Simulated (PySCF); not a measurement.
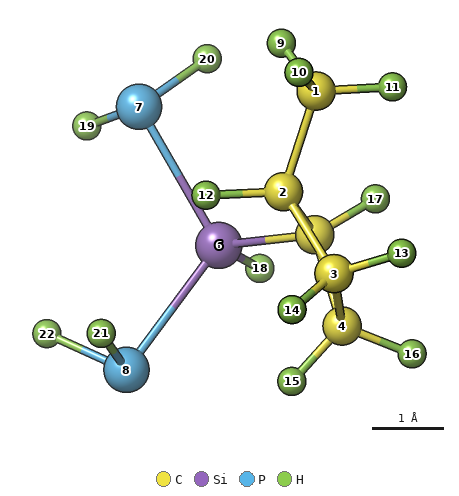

The structure as given in the input (ball-and-stick view, seen at a tilt; atoms are numbered from 1 in the order of the input). Bond lengths as drawn: C–C 1.52 to 1.57 Å, C–H 1.06 to 1.11 Å, C–Si 1.91 Å, H–P 1.37 to 1.40 Å, H–Si 1.47 Å and P–Si 2.26 to 2.27 Å.

**Geometry relaxation, with input and output: C5H14P2Si**

The run: geometry relaxation of C5H14P2Si. Method and program: PBE0-D3(BJ)/def2-SVP geometry optimisation, gas phase (PySCF 2.14.0).

The input:
```
{"job": {"xc": "PBE0", "basis": "def2-SVP", "d3": "d3bj", "grid": 1, "shake": 0.01, "kind": "geom"}, "charge": 0, "multiplicity": 1}
C     -1.704840    -1.629130     0.369810
C     -1.104880    -0.231510     0.272430
C     -1.965120     0.903950    -0.338840
C     -0.730360     1.296040    -1.231150
C     -0.059270    -0.024150    -0.857240
Si     1.757640     0.091800    -0.294930
P      2.063600    -1.572550     1.215670
P      2.097710     2.142860     0.587510
H     -0.978080    -2.325270     0.697620
H     -2.538530    -1.610250     1.101750
H     -2.133360    -1.912120    -0.590890
H     -0.695410     0.051750     1.262090
H     -2.824060     0.538890    -0.904200
H     -2.308770     1.672860     0.369750
H     -0.235960     2.164710    -0.865100
H     -0.983130     1.443440    -2.277160
H     -0.178600    -0.758090    -1.629360
H      2.661820     0.012970    -1.445790
H      3.423450    -1.414040     1.298070
H      2.147410    -2.558220     0.264940
H      1.113050     1.987090     1.574200
H      3.110610     1.733340     1.434290
```

The first line tells a small driver script what to run in PySCF; the rest is the geometry in Å.

Run as:
```bash
OMP_NUM_THREADS=1 python <driver script> task.json out
```

The program's output:
```
step   0  E = -1170.09591413  max force = 0.037284
step   1  E = -1170.10610929  max force = 0.005348
step   2  E = -1170.10661868  max force = 0.001105
step   3  E = -1170.10677184  max force = 0.001514
step   4  E = -1170.10705077  max force = 0.003210
step   5  E = -1170.10733996  max force = 0.004541
step   6  E = -1170.10753685  max force = 0.003181
step   7  E = -1170.10763930  max force = 0.000761
step   8  E = -1170.10767480  max force = 0.000521
step   9  E = -1170.10768986  max force = 0.000538
step  10  E = -1170.10769992  max force = 0.000376
optimisation converged
```

Trajectory as extended XYZ (Å, eV, eV/Å), 11 frames, from step=0 to step=10:
```
22
Properties=species:S:1:pos:R:3:forces:R:3 step=0 energy=-31839.93160
C    -1.7048   -1.6291    0.3698   -1.2551   1.8473   0.2259
C    -1.1049   -0.2315    0.2724   -0.1237  -0.4443  -0.1770
C    -1.9651    0.9040   -0.3388    1.0818   0.3133   0.2091
C    -0.7304    1.2960   -1.2311   -1.9172  -0.8553   0.0536
C    -0.0593   -0.0242   -0.8572    0.7598   0.7074   1.1397
Si    1.7576    0.0918   -0.2949   -0.6601  -0.2328   0.1106
P     2.0636   -1.5725    1.2157   -1.3431   0.8343   0.8732
P     2.0977    2.1429    0.5875   -0.3974   0.4368  -0.8696
H    -0.9781   -2.3253    0.6976    1.0158  -1.1646   0.3858
H    -2.5385   -1.6102    1.1018    0.2008  -0.1636  -0.1057
H    -2.1334   -1.9121   -0.5909   -0.0256  -0.2943  -0.3660
H    -0.6954    0.0517    1.2621   -0.0691   0.0581  -0.1178
H    -2.8241    0.5389   -0.9042   -0.1811  -0.1484  -0.2278
H    -2.3088    1.6729    0.3698   -0.0715  -0.0022  -0.0381
H    -0.2360    2.1647   -0.8651    0.6328   1.1005   0.3881
H    -0.9831    1.4434   -2.2772    0.1304   0.1043  -0.5090
H    -0.1786   -0.7581   -1.6294   -0.0429  -0.7928  -0.7422
H     2.6618    0.0130   -1.4458    0.4503  -0.1154  -0.4380
H     3.4234   -1.4140    1.2981    1.3555   0.1708   0.1144
H     2.1474   -2.5582    0.2649    0.0519  -1.0084  -0.9602
H     1.1131    1.9871    1.5742   -0.4519  -0.0534   0.4264
H     3.1106    1.7333    1.4343    0.8597  -0.2975   0.6247
22
Properties=species:S:1:pos:R:3:forces:R:3 step=1 energy=-31840.20902
C    -1.7202   -1.5433    0.4051    0.2724  -0.2403   0.1023
C    -1.1217   -0.1657    0.2507   -0.0078   0.0207   0.0171
C    -1.9730    0.9480   -0.3979    0.0465   0.0010  -0.0587
C    -0.7635    1.3532   -1.2658    0.0005   0.2671   0.1696
C    -0.0525    0.0388   -0.8599    0.0490  -0.1961  -0.1222
Si    1.7516    0.0514   -0.2970    0.0175   0.0370  -0.0456
P     2.0257   -1.6480    1.1885    0.2202  -0.1747  -0.1641
P     2.1256    2.0517    0.7217    0.0755  -0.0949   0.2135
H    -0.9589   -2.2745    0.7580   -0.2367   0.2253  -0.1204
H    -2.5393   -1.5442    1.1385   -0.0584   0.0071   0.0510
H    -2.1245   -1.9037   -0.5539    0.0016  -0.0340  -0.0206
H    -0.7318    0.1709    1.2290   -0.0127   0.0110  -0.0226
H    -2.8073    0.5397   -0.9939    0.0767  -0.0026   0.0233
H    -2.3786    1.7145    0.2789   -0.0220   0.0099  -0.0041
H    -0.2565    2.2651   -0.8888   -0.0887  -0.2075  -0.0796
H    -0.9499    1.4974   -2.3382    0.0260   0.0012  -0.0590
H    -0.1721   -0.7288   -1.6522    0.0137   0.1002   0.1485
H     2.7127   -0.0545   -1.4466   -0.0522   0.0373   0.0585
H     3.4579   -1.4971    1.2702   -0.2750  -0.0193  -0.0505
H     2.0957   -2.6789    0.1785    0.0027   0.2022   0.1946
H     1.1196    1.8348    1.7233    0.0814  -0.0162  -0.0889
H     3.1856    1.5671    1.5658   -0.1305   0.0656  -0.1424
22
Properties=species:S:1:pos:R:3:forces:R:3 step=2 energy=-31840.22289
C    -1.7208   -1.5396    0.4150    0.0378  -0.0365   0.0421
C    -1.1259   -0.1597    0.2510   -0.0305   0.0005  -0.0179
C    -1.9743    0.9462   -0.4144    0.0210   0.0220   0.0163
C    -0.7602    1.3544   -1.2693   -0.0181   0.0568  -0.0099
C    -0.0501    0.0407   -0.8547    0.0329  -0.0444  -0.0046
Si    1.7497    0.0590   -0.2897   -0.0044   0.0192  -0.0105
P     2.0211   -1.6552    1.1763    0.0314  -0.0312  -0.0299
P     2.1279    2.0445    0.7501   -0.0064  -0.0195   0.0347
H    -0.9652   -2.2570    0.7793   -0.0345   0.0355  -0.0175
H    -2.5476   -1.5351    1.1434   -0.0014   0.0069  -0.0097
H    -2.1148   -1.9166   -0.5429    0.0006   0.0006  -0.0026
H    -0.7466    0.1878    1.2289    0.0074   0.0103  -0.0084
H    -2.7956    0.5275   -1.0173    0.0186  -0.0165  -0.0121
H    -2.3940    1.7147    0.2520   -0.0251  -0.0040  -0.0068
H    -0.2591    2.2622   -0.8934   -0.0023  -0.0409   0.0051
H    -0.9326    1.4929   -2.3464    0.0114   0.0065  -0.0064
H    -0.1637   -0.7277   -1.6402   -0.0128  -0.0006   0.0317
H     2.7060   -0.0300   -1.4390    0.0043   0.0149   0.0011
H     3.4414   -1.4987    1.2466   -0.0334  -0.0059  -0.0011
H     2.0942   -2.6655    0.1628   -0.0054   0.0279   0.0285
H     1.1379    1.7960    1.7524    0.0116  -0.0078   0.0071
H     3.1968    1.5533    1.5635   -0.0027   0.0062  -0.0293
22
Properties=species:S:1:pos:R:3:forces:R:3 step=3 energy=-31840.22705
C    -1.7249   -1.5296    0.4267   -0.0411   0.0328   0.0022
C    -1.1339   -0.1496    0.2492   -0.0210  -0.0033  -0.0263
C    -1.9798    0.9451   -0.4369    0.0141   0.0239   0.0406
C    -0.7575    1.3546   -1.2773   -0.0087  -0.0389  -0.0779
C    -0.0491    0.0427   -0.8499    0.0161   0.0292   0.0455
Si    1.7483    0.0654   -0.2807   -0.0107  -0.0046  -0.0067
P     2.0252   -1.6686    1.1607   -0.0385   0.0224   0.0192
P     2.1251    2.0337    0.7887   -0.0461   0.0103  -0.0170
H    -0.9725   -2.2363    0.8078    0.0386  -0.0348   0.0222
H    -2.5596   -1.5164    1.1462    0.0031   0.0017  -0.0139
H    -2.1077   -1.9222   -0.5296   -0.0006   0.0064   0.0006
H    -0.7646    0.2117    1.2259    0.0138   0.0149  -0.0069
H    -2.7870    0.5133   -1.0490    0.0062  -0.0162  -0.0192
H    -2.4172    1.7154    0.2163   -0.0225  -0.0068  -0.0095
H    -0.2612    2.2614   -0.8994    0.0206   0.0218   0.0387
H    -0.9151    1.4874   -2.3578    0.0048   0.0154   0.0097
H    -0.1580   -0.7299   -1.6298   -0.0226  -0.0333  -0.0082
H     2.7027   -0.0031   -1.4321    0.0160   0.0117  -0.0061
H     3.4414   -1.5093    1.2294    0.0462   0.0001   0.0106
H     2.0992   -2.6612    0.1358   -0.0057  -0.0347  -0.0328
H     1.1573    1.7530    1.8026    0.0017  -0.0054   0.0282
H     3.2134    1.5364    1.5671    0.0363  -0.0126   0.0070
22
Properties=species:S:1:pos:R:3:forces:R:3 step=4 energy=-31840.23464
C    -1.7397   -1.4986    0.4575   -0.1232   0.1125  -0.0532
C    -1.1550   -0.1208    0.2430   -0.0041  -0.0152  -0.0251
C    -1.9914    0.9442   -0.4979   -0.0093   0.0243   0.0643
C    -0.7459    1.3555   -1.2996    0.0210  -0.1651  -0.1477
C    -0.0473    0.0479   -0.8373   -0.0145   0.1240   0.0893
Si    1.7434    0.0777   -0.2551   -0.0054  -0.0535  -0.0005
P     2.0378   -1.7099    1.1158   -0.1079   0.0776   0.0708
P     2.1076    1.9996    0.8945   -0.0917   0.0495  -0.0700
H    -0.9946   -2.1810    0.8847    0.1119  -0.1045   0.0701
H    -2.5950   -1.4626    1.1518    0.0116  -0.0064  -0.0148
H    -2.0936   -1.9311   -0.4929    0.0002   0.0115   0.0039
H    -0.8103    0.2781    1.2138    0.0163   0.0204  -0.0054
H    -2.7605    0.4794   -1.1339   -0.0084  -0.0142  -0.0233
H    -2.4739    1.7186    0.1180   -0.0160  -0.0074  -0.0116
H    -0.2624    2.2617   -0.9106    0.0360   0.0890   0.0743
H    -0.8651    1.4778   -2.3868   -0.0036   0.0315   0.0283
H    -0.1468   -0.7366   -1.6045   -0.0345  -0.0636  -0.0509
H     2.6960    0.0678   -1.4096    0.0285   0.0116  -0.0080
H     3.4494   -1.5441    1.1875    0.1238   0.0051   0.0193
H     2.1140   -2.6584    0.0561   -0.0035  -0.0933  -0.0995
H     1.2065    1.6321    1.9401   -0.0040  -0.0048   0.0490
H     3.2511    1.4965    1.5794    0.0767  -0.0291   0.0408
22
Properties=species:S:1:pos:R:3:forces:R:3 step=5 energy=-31840.24251
C    -1.7694   -1.4432    0.5064   -0.1399   0.1337  -0.0877
C    -1.1894   -0.0739    0.2323    0.0113  -0.0218  -0.0111
C    -2.0050    0.9418   -0.5937   -0.0342   0.0207   0.0570
C    -0.7227    1.3553   -1.3320    0.0488  -0.2335  -0.1550
C    -0.0462    0.0553   -0.8155   -0.0349   0.1746   0.0913
Si    1.7346    0.0892   -0.2114    0.0082  -0.0991  -0.0001
P     2.0622   -1.7796    1.0379   -0.1271   0.0965   0.0930
P     2.0690    1.9344    1.0621   -0.1104   0.0758  -0.0780
H    -1.0378   -2.0885    1.0059    0.1275  -0.1210   0.0900
H    -2.6558   -1.3727    1.1579    0.0166  -0.0128  -0.0063
H    -2.0785   -1.9364   -0.4301    0.0028   0.0085   0.0067
H    -0.8814    0.3850    1.1889    0.0126   0.0242  -0.0049
H    -2.7112    0.4262   -1.2631   -0.0163  -0.0109  -0.0190
H    -2.5551    1.7201   -0.0423   -0.0019  -0.0046  -0.0087
H    -0.2624    2.2622   -0.9189    0.0271   0.1108   0.0818
H    -0.7807    1.4684   -2.4253   -0.0077   0.0418   0.0328
H    -0.1355   -0.7478   -1.5645   -0.0414  -0.0662  -0.0657
H     2.6871    0.1793   -1.3630    0.0301   0.0116  -0.0049
H     3.4713   -1.6044    1.1184    0.1402   0.0063   0.0174
H     2.1421   -2.6570   -0.0798    0.0007  -0.0985  -0.1229
H     1.2912    1.4275    2.1472   -0.0017  -0.0081   0.0503
H     3.2982    1.4529    1.5966    0.0897  -0.0279   0.0439
22
Properties=species:S:1:pos:R:3:forces:R:3 step=6 energy=-31840.24787
C    -1.7897   -1.4026    0.5434   -0.0731   0.0791  -0.0576
C    -1.2125   -0.0420    0.2251    0.0136  -0.0226   0.0056
C    -2.0127    0.9359   -0.6582   -0.0331   0.0112   0.0204
C    -0.7061    1.3511   -1.3531    0.0367  -0.1636  -0.0820
C    -0.0477    0.0583   -0.8003   -0.0170   0.1215   0.0418
Si    1.7276    0.0913   -0.1812    0.0185  -0.0795  -0.0104
P     2.0828   -1.8270    0.9802   -0.0734   0.0530   0.0650
P     2.0298    1.8859    1.1718   -0.0733   0.0447  -0.0324
H    -1.0658   -2.0222    1.0902    0.0690  -0.0663   0.0492
H    -2.6944   -1.3120    1.1662    0.0130  -0.0104   0.0043
H    -2.0698   -1.9374   -0.3791    0.0026   0.0024   0.0046
H    -0.9269    0.4612    1.1665    0.0035   0.0193  -0.0026
H    -2.6744    0.3849   -1.3456   -0.0129  -0.0041  -0.0065
H    -2.6057    1.7154   -0.1551    0.0082   0.0009  -0.0029
H    -0.2660    2.2602   -0.9185    0.0063   0.0642   0.0471
H    -0.7226    1.4643   -2.4474   -0.0025   0.0333   0.0174
H    -0.1355   -0.7581   -1.5373   -0.0335  -0.0331  -0.0388
H     2.6816    0.2556   -1.3244    0.0185   0.0066   0.0002
H     3.4937   -1.6462    1.0682    0.0754   0.0048   0.0052
H     2.1649   -2.6552   -0.1784    0.0018  -0.0478  -0.0692
H     1.3557    1.2828    2.2782    0.0026  -0.0062   0.0228
H     3.3180    1.4500    1.6028    0.0491  -0.0074   0.0186
22
Properties=species:S:1:pos:R:3:forces:R:3 step=7 energy=-31840.25066
C    -1.7904   -1.3887    0.5597   -0.0030   0.0091  -0.0061
C    -1.2170   -0.0315    0.2226    0.0092  -0.0094   0.0179
C    -2.0150    0.9327   -0.6776   -0.0123  -0.0026  -0.0133
C    -0.7010    1.3466   -1.3619    0.0047  -0.0391  -0.0015
C    -0.0495    0.0573   -0.7992    0.0113   0.0303  -0.0151
Si    1.7251    0.0866   -0.1754    0.0147  -0.0278  -0.0102
P     2.0895   -1.8434    0.9617   -0.0050   0.0057   0.0106
P     1.9996    1.8704    1.2009   -0.0197   0.0026   0.0012
H    -1.0636   -2.0008    1.1171    0.0051  -0.0043  -0.0012
H    -2.6963   -1.2943    1.1796    0.0048  -0.0037   0.0089
H    -2.0661   -1.9373   -0.3559   -0.0016  -0.0003   0.0009
H    -0.9338    0.4894    1.1554   -0.0080   0.0072  -0.0009
H    -2.6654    0.3706   -1.3677   -0.0038  -0.0006   0.0049
H    -2.6180    1.7139   -0.1895    0.0081   0.0040   0.0007
H    -0.2693    2.2569   -0.9157   -0.0058   0.0049   0.0058
H    -0.7058    1.4666   -2.4550    0.0035   0.0145   0.0009
H    -0.1435   -0.7640   -1.5327   -0.0173   0.0017  -0.0021
H     2.6838    0.2787   -1.3112    0.0058  -0.0011   0.0067
H     3.5033   -1.6609    1.0538    0.0031   0.0016  -0.0043
H     2.1742   -2.6584   -0.2109   -0.0003  -0.0008  -0.0022
H     1.3711    1.2328    2.3160    0.0045   0.0004  -0.0002
H     3.3125    1.4707    1.5999    0.0022   0.0078  -0.0017
22
Properties=species:S:1:pos:R:3:forces:R:3 step=8 energy=-31840.25162
C    -1.7839   -1.3896    0.5639    0.0190  -0.0176   0.0119
C    -1.2136   -0.0325    0.2229    0.0031   0.0008   0.0134
C    -2.0154    0.9309   -0.6756    0.0014  -0.0048  -0.0177
C    -0.7024    1.3443   -1.3632   -0.0125   0.0169   0.0221
C    -0.0502    0.0554   -0.8036    0.0194  -0.0123  -0.0268
Si    1.7253    0.0827   -0.1803    0.0030   0.0015  -0.0032
P     2.0897   -1.8430    0.9632    0.0178  -0.0074  -0.0105
P     1.9841    1.8731    1.1923    0.0044  -0.0112   0.0094
H    -1.0514   -2.0022    1.1154   -0.0149   0.0144  -0.0153
H    -2.6845   -1.2974    1.1916    0.0016   0.0006   0.0069
H    -2.0657   -1.9382   -0.3498   -0.0040  -0.0002   0.0006
H    -0.9271    0.4910    1.1533   -0.0089   0.0013  -0.0004
H    -2.6693    0.3690   -1.3627    0.0020  -0.0007   0.0056
H    -2.6150    1.7134   -0.1856    0.0028   0.0028   0.0013
H    -0.2717    2.2543   -0.9135   -0.0060  -0.0160  -0.0076
H    -0.7091    1.4702   -2.4555    0.0043   0.0019  -0.0046
H    -0.1502   -0.7659   -1.5370   -0.0075   0.0108   0.0099
H     2.6881    0.2762   -1.3126    0.0014  -0.0037   0.0064
H     3.5045   -1.6594    1.0549   -0.0184  -0.0003  -0.0054
H     2.1755   -2.6620   -0.2079   -0.0017   0.0122   0.0179
H     1.3642    1.2329    2.3110    0.0049   0.0016  -0.0061
H     3.3024    1.4910    1.5928   -0.0111   0.0097  -0.0079
22
Properties=species:S:1:pos:R:3:forces:R:3 step=9 energy=-31840.25203
C    -1.7792   -1.3903    0.5693    0.0180  -0.0178   0.0119
C    -1.2123   -0.0330    0.2234   -0.0017   0.0025   0.0037
C    -2.0171    0.9270   -0.6763    0.0063  -0.0019  -0.0092
C    -0.7050    1.3423   -1.3641   -0.0146   0.0277   0.0177
C    -0.0511    0.0541   -0.8060    0.0161  -0.0219  -0.0170
Si    1.7250    0.0820   -0.1833   -0.0057   0.0135   0.0002
P     2.0918   -1.8414    0.9628    0.0163  -0.0077  -0.0099
P     1.9738    1.8748    1.1886    0.0086  -0.0100   0.0089
H    -1.0426   -2.0011    1.1170   -0.0133   0.0123  -0.0129
H    -2.6759   -1.2988    1.2027    0.0007   0.0017   0.0044
H    -2.0657   -1.9404   -0.3420   -0.0039   0.0004   0.0010
H    -0.9254    0.4940    1.1516   -0.0048   0.0001   0.0005
H    -2.6707    0.3628   -1.3617    0.0032  -0.0010   0.0026
H    -2.6171    1.7096   -0.1869   -0.0011   0.0005   0.0008
H    -0.2761    2.2519   -0.9121   -0.0028  -0.0153  -0.0079
H    -0.7112    1.4715   -2.4562    0.0023  -0.0043  -0.0042
H    -0.1548   -0.7676   -1.5383   -0.0008   0.0090   0.0083
H     2.6899    0.2777   -1.3132    0.0005  -0.0043   0.0028
H     3.5064   -1.6562    1.0514   -0.0156  -0.0006  -0.0037
H     2.1763   -2.6623   -0.2069   -0.0016   0.0102   0.0155
H     1.3670    1.2289    2.3110    0.0030   0.0010  -0.0051
H     3.2984    1.5085    1.5828   -0.0092   0.0059  -0.0083
22
Properties=species:S:1:pos:R:3:forces:R:3 step=10 energy=-31840.25231
C    -1.7728   -1.3928    0.5765    0.0055  -0.0057   0.0053
C    -1.2112   -0.0347    0.2247   -0.0056   0.0009  -0.0060
C    -2.0208    0.9204   -0.6763    0.0068   0.0012   0.0041
C    -0.7107    1.3394   -1.3651   -0.0068   0.0193   0.0031
C    -0.0526    0.0529   -0.8082    0.0043  -0.0162   0.0003
Si    1.7240    0.0840   -0.1869   -0.0093   0.0156   0.0015
P     2.0950   -1.8357    0.9636    0.0046  -0.0019  -0.0016
P     1.9658    1.8795    1.1827    0.0041  -0.0021   0.0034
H    -1.0307   -2.0010    1.1187   -0.0025   0.0025  -0.0032
H    -2.6643   -1.3024    1.2174    0.0007   0.0009   0.0015
H    -2.0656   -1.9446   -0.3317   -0.0025   0.0009   0.0011
H    -0.9244    0.4966    1.1505    0.0007   0.0000   0.0008
H    -2.6728    0.3522   -1.3595    0.0020  -0.0011  -0.0013
H    -2.6227    1.7021   -0.1877   -0.0039  -0.0022  -0.0007
H    -0.2842    2.2490   -0.9119    0.0016  -0.0049  -0.0033
H    -0.7169    1.4704   -2.4570   -0.0017  -0.0072  -0.0011
H    -0.1591   -0.7696   -1.5388    0.0054   0.0017   0.0006
H     2.6899    0.2800   -1.3157    0.0003  -0.0032  -0.0011
H     3.5092   -1.6490    1.0458   -0.0029  -0.0003  -0.0008
H     2.1757   -2.6601   -0.2031   -0.0008   0.0020   0.0037
H     1.3758    1.2276    2.3103    0.0012  -0.0002  -0.0011
H     3.2976    1.5297    1.5656   -0.0011   0.0000  -0.0053
```

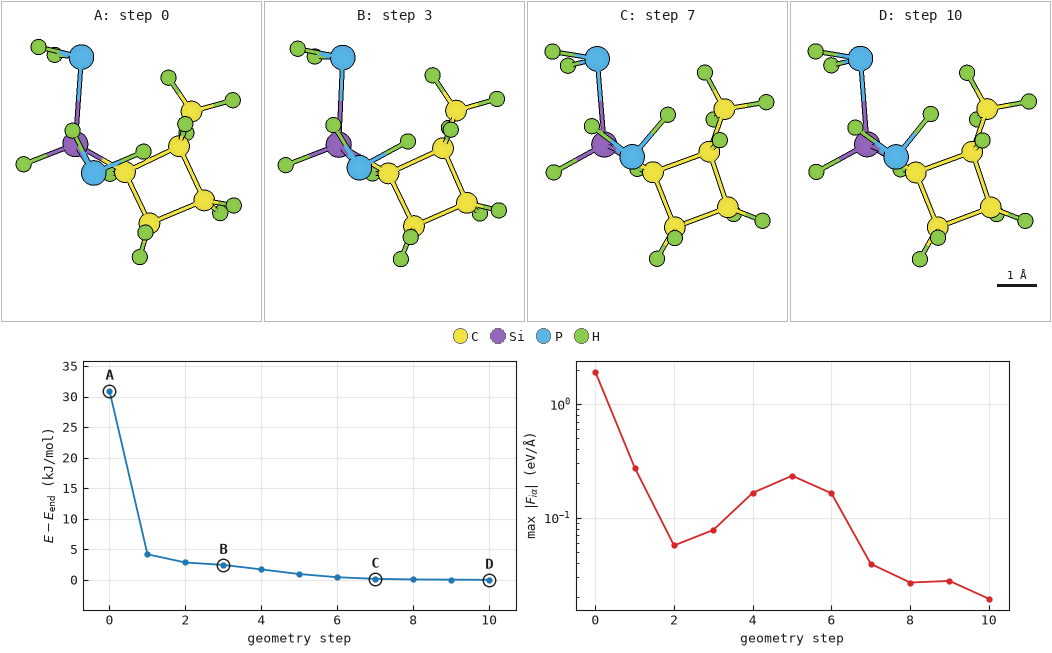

Frames of the relaxation (ball-and-stick view, seen at a tilt) above the curves, on which the letters mark them (steps are counted from 0).

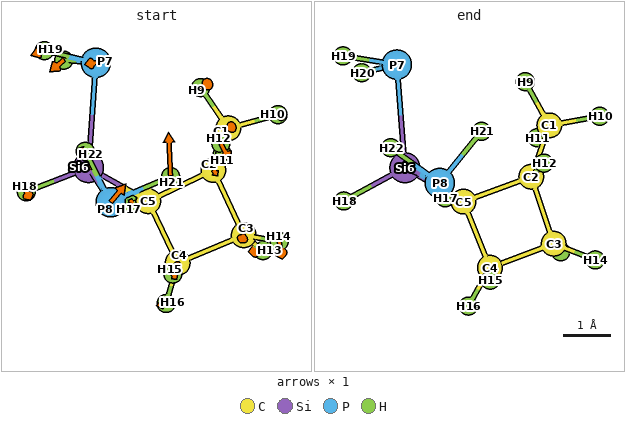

Before (left) and after (right) the relaxation, at one scale (ball-and-stick view, seen at a tilt). The orange arrows give the displacements, at true length. The atom that moves furthest after the best rigid fit is H21 (0.98 Å). Largest moves by element: H 0.98 Å, P 0.55 Å, C 0.35 Å, Si 0.08 Å. Distances before and after: P7–H19 1.372 → 1.429 Å, P8–H22 1.382 → 1.429 Å, C1–H9 1.058 → 1.102 Å, C3–C4 1.573 → 1.538 Å. Among the angles that change: C3–C4–H16 113.4° → 118.2°, C4–C5–Si6 116.0° → 120.4°, H9–C1–H11 111.9° → 107.9°. The energy falls by 30.9 kJ/mol in 10 geometry steps. Largest force component: 1.9 eV/Å at the start, 0.019 eV/Å at the end. (Atoms are counted from 1 in the order of the input.)

Key numbers:

| quantity | value |
| --- | --- |
| outcome | converged |
| total energy | −1170.107700 hartree |
| dipole moment | 0.96 D |
| point group | C1 |
| hardware | 1 CPU thread, shared host |
| wall time | 9.1 min |
| peak memory | 0.95 GiB |

Hardware used: one thread of Intel Xeon at 2.5 GHz. The machine was shared with other jobs.
